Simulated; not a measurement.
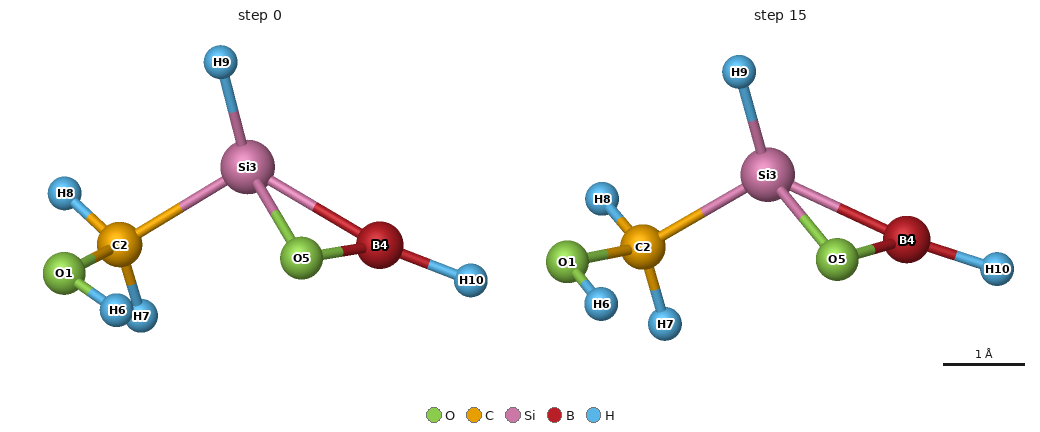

The structure of CH5BO2Si before (left) and after (right) a relaxation, at one scale.

Style: ball-and-stick. Shown at a tilt.

The start comes from PBE-D4/def2-SVP.

These are results of an electronic-structure code, RKS PBE0-D4/def2-TZVP, not measurements.

Input file:
```yaml
crystal:
  periodic: [false, false, false]
  atoms:
    - {symbol: O, position_ang: [-1.549287, 0.919886, -0.765663]}
    - {symbol: C, position_ang: [-1.172189, -0.420810, -0.487643]}
    - {symbol: Si, position_ang: [0.736640, -0.512021, -0.391296]}
    - {symbol: B, position_ang: [1.644150, -0.126489, 1.285691]}
    - {symbol: O, position_ang: [1.061593, 0.935665, 0.723898]}
    - {symbol: H, position_ang: [-1.104326, 1.480125, -0.098361]}
    - {symbol: H, position_ang: [-1.619534, -0.814671, 0.458751]}
    - {symbol: H, position_ang: [-1.558400, -1.058594, -1.310593]}
    - {symbol: H, position_ang: [1.364136, -0.179097, -1.718021]}
    - {symbol: H, position_ang: [2.280517, -0.275194, 2.306237]}
basis:
  gaussian: {orbitals: def2-TZVP}
hamiltonian: {xc: pbe0, dispersion: d4}
relax: {f_tol: 0.005, max_steps: 150}
```

Launched with:
```bash
dft run in.yaml --threads 4 --pin off --events-out ev --progress --plain --max-ram 10444MiB
```

> Describe what moved and what it gained.

The largest move after the best rigid fit is that of H6, 0.45 Å. By element the largest moves are H 0.45 Å, O 0.27 Å, Si 0.19 Å, B 0.16 Å, C 0.06 Å. Some distances before and after: Si3–O5 1.856 → 1.761 Å, Si3–B4 1.945 → 1.904 Å, C2–Si3 1.913 → 1.884 Å, B4–H10 1.212 → 1.190 Å. Among the angles between lasting bonds that change: C2–Si3–O5 99.7° → 108.6°, Si3–B4–H10 161.2° → 165.9°, C2–Si3–B4 120.0° → 124.2°. The energy falls by 0.109 eV in 14 accepted moves (15 points after the start). The largest force component goes from 1.1 to 0.0028 eV/Å. The line search rejected the trial step at point 11 of the run, counted from 0. Cost: 34 s on 4 threads of Intel Xeon Platinum 8375C @ 2.90GHz (shared host).
